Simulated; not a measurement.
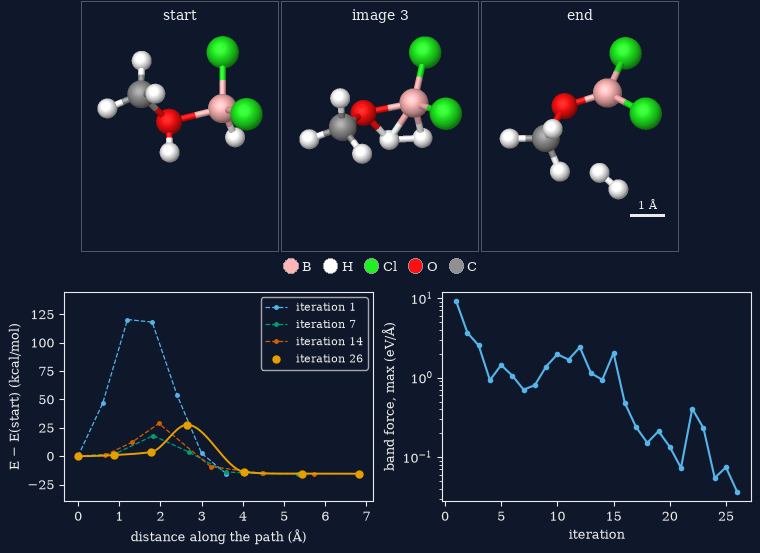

A nudged-elastic-band calculation for CH$_{5}$BCl$_{2}$O. Images are numbered from 0 (start) to 6 (end). The plot follows the band through its iterations. A ball-and-stick model, seen at a tilt.

These are results of an electronic-structure code, RKS PBE-D4/6-31G*, not measurements. Run with 5 movable images; climbing image; force threshold 0.05 eV/Å; iteration limit 60; starting path by straight interpolation.

> How did the profile develop, and is the result final?

The run is converged, with reservations. The band converged in 26 iterations. The largest component of the band force went from 9.1 to 0.036 eV/Å. The climbing image converged on the top of the path. Its curvatures weren't checked. The straight starting path can push atoms close together and costs iterations. The first iteration put the highest image at 120.5 kcal/mol. The highest point, image 3, lies 27.7 kcal/mol above the start and 43.1 kcal/mol above the end; the end is at −15.5 kcal/mol relative to the start.

The PBE-D4/6-31G* path search behind this (10 atoms in its input) needed 1.8 min of wall time on 2 threads of Intel Xeon 6975P-C (Granite Rapids), with a peak memory of 0.16 GiB. The host was shared, and the program was a development build.
